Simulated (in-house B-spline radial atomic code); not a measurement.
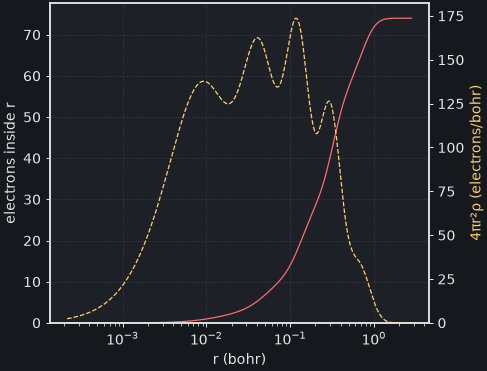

System: U¹⁸⁺ (Z = 92, 74 electrons), configuration [He] 2s1 2p6 3s2 3p6 3d10 4s2 4p6 4d10 4f14 5s2 5p6 5d7 (open shells shared over both j by 2j + 1). Method: Dirac-Hartree-Fock, average of configuration, Fermi nucleus, basis-set limit; computed with an in-house B-spline radial code.

```
Z = 92
electrons = 74.0
configuration = 1s2 2s1 2p6 3s2 3p6 3d10 4s2 4p6 4d10 4f14 5s2 5p6 5d7
hamiltonian = dirac
method = hf
spin_polarised = False
nucleus = fermi
rms_radius = 5.8571
mass_number = 238
atomic_mass = 238.050786936
speed_of_light = 137.035999084
```

The plot shows the number of electrons inside radius r (solid) and the radial density 4πr²ρ (dashed).

### Describe it and give its main numbers.

The count levels off at 74 electrons. Half of them lie within 0.274 bohr, 90 % within 0.748 bohr and 99 % within 1.17 bohr. The radial density has minima at 0.018, 0.071 and 0.21 bohr, where the count stands at 2.0, 9.7 and 29.2; these part the shells that the density resolves.

Cost: the calculation behind this took 1.1 s of wall time on one thread (processor not recorded).
